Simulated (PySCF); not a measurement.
# C3H5F4NSi: what the fields show

Input

```
{"job": {"kind": "nmr", "xc": "PBE0", "basis": "pcSseg-1"}, "charge": 0, "multiplicity": 1}
C     -1.596100    -0.178103     1.118755
C     -0.708718    -0.019051     0.149395
Si     0.876149    -1.024114    -0.065274
N      2.180348     0.013357     0.306561
F      0.862834    -2.128603     1.104632
C     -0.929644     1.006982    -0.907408
F     -2.039659     1.742231    -0.760023
F     -1.007145     0.452827    -2.135763
F      0.092737     1.889233    -0.980615
H     -2.492899     0.417702     1.194746
H     -1.439678    -0.925544     1.876472
H      0.852829    -1.790694    -1.302269
H      2.260303     0.917020    -0.129593
H      3.087965    -0.373717     0.508218
```

Launched as:

```sh
OMP_NUM_THREADS=1 python probes_run.py task.json out
```

Geometry: GFN2-xTB.

These are results of PBE0/pcSseg-1, SCF density, gas phase, non-relativistic in PySCF, not measurements.

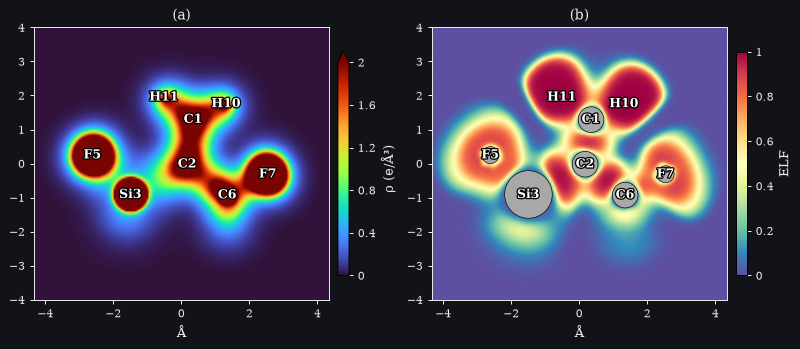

Figure 1. (a) electron density; (b) electron localisation function on the plane of atoms C2, Si3 and F5. Grey discs cover the atomic cores in the ELF map.

What does the map show?

Answer. The plane passes through C, Si, F and H nuclei.
C–C (1.32 Å): ρ at the midpoint is about 2.3 e/Å³; the ELF peaks at about 0.90 between the atoms; a multiple bond.
C–F (1.34 Å): ρ at the midpoint is about 2.4 e/Å³; the ELF peaks at about 0.85 between the atoms, as expected for a polar covalent bond.
Si–F (1.61 Å): the density is about 1.1 e/Å³ at the midpoint; the ELF peaks at about 0.85 in the valence shell of F, 0.5 Å from its nucleus, and is about 0.50 at the midpoint.
C–Si (1.89 Å): the density is about 0.95 e/Å³ at the midpoint; the ELF peaks at about 1 between the atoms; a shared electron pair.
C–C (1.49 Å): the density is about 1.9 e/Å³ at the midpoint; the ELF peaks at about 0.95 between the atoms (localised, covalent bonding).
The ELF also peaks beside F7 and F5, away from the bonds: lone-pair regions.

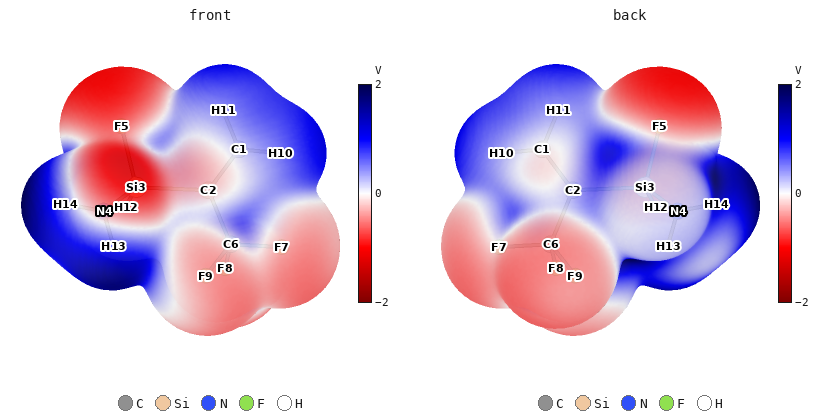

Figure 2. The molecular electrostatic potential painted on the density surface at 0.002 e/bohr³, seen from the front and from behind; the colour scale runs from red (negative) to blue (positive).

Where is the surface potential most negative and most positive?

Answer. The most negative region (about −1.1 V, or −25 kcal/mol for a unit charge) lies over N4, the most positive (about +1.9 V, or +44 kcal/mol for a unit charge) over Si3 and H14. N4 is a likely acceptor of a hydrogen bond.

Timing: the PBE0/pcSseg-1 NMR shielding run behind this (14 atoms in its input) took 66 s of wall time on one thread of Arm Neoverse N1, with a peak memory of 0.83 GiB. The host was shared with other jobs.
